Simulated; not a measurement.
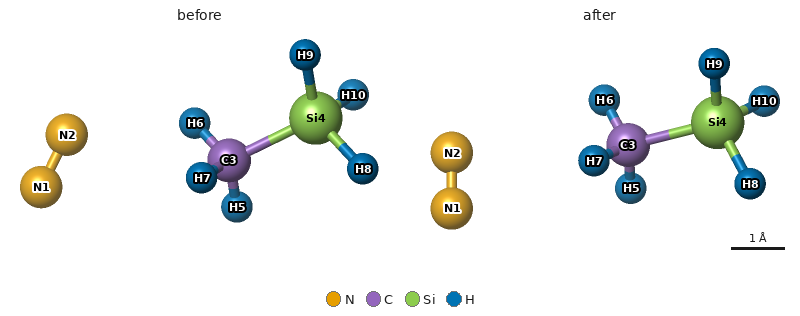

The structure of CH6N2Si before (left) and after (right) a relaxation, at one scale.

Style: ball-and-stick. Shown at a tilt.

The calculation used RKS PBE0-D4/def2-TZVP. Set-up: force threshold 0.005 eV/Å; at most 200 steps.

Question: What changed between the two?

Answer: The energy falls by 1.59 kcal/mol in 29 accepted moves (35 points after the start). The largest force component goes from 2.2 to 0.0033 eV/Å. The line search rejected the trial steps at points 8, 10, 16, 18, 20, 25 of the run, counted from 0. The atom that moves furthest after the best rigid fit is N1 (0.53 Å). By element the largest moves are N 0.53 Å, H 0.49 Å, C 0.33 Å, Si 0.11 Å. Among the contacts that change: N1–N2 1.112 → 1.089 Å, C3–Si4 1.890 → 1.871 Å, Si4–H10 1.506 → 1.488 Å, C3–H5 1.109 → 1.092 Å. The run took 55 s on 4 threads of Arm Neoverse V1 (shared host).

Limits of the set-up: the start holds two separate molecules, 2.7 Å apart at their closest, whose relative position is a soft coordinate.
